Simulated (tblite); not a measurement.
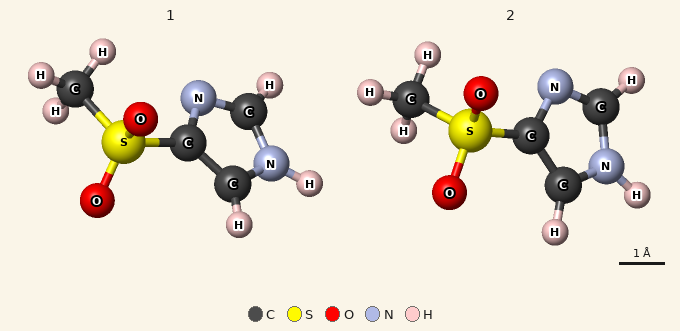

Two geometries of C4H6N2O2S, drawn at one scale. One is the start of a relaxation, the other its converged end. Style: ball-and-stick. Shown at a tilt.

All numbers below come from GFN2-xTB geometry optimisation, gas phase in tblite. 

> Which of the two is the end point?

Structure 1 is the relaxed one. Over 75 geometry steps the energy falls by 0.631 eV. The largest move after the best rigid fit is that of an H atom, 0.78 Å. By element the largest moves are H 0.78 Å, O 0.63 Å, N 0.59 Å, C 0.36 Å, S 0.31 Å. Near-neighbour distances that change, for instance: O–S 1.522 → 1.439 Å, C–S 1.732 → 1.783 Å, O–S 1.487 → 1.438 Å, C–N 1.348 → 1.303 Å. Among the angles between lasting bonds that change: O–S–O 110.0° → 117.2°, O–S–C 114.4° → 108.3°, C–S–O 105.9° → 110.0°. Groups turn about C–S by about 40°.

The GFN2-xTB geometry optimisation behind this (15 atoms in its input) took 1.7 s of wall time on one thread of Intel Xeon at 2.5 GHz, with a peak memory of 0.18 GiB. The host was shared with other jobs, which can slow a run.
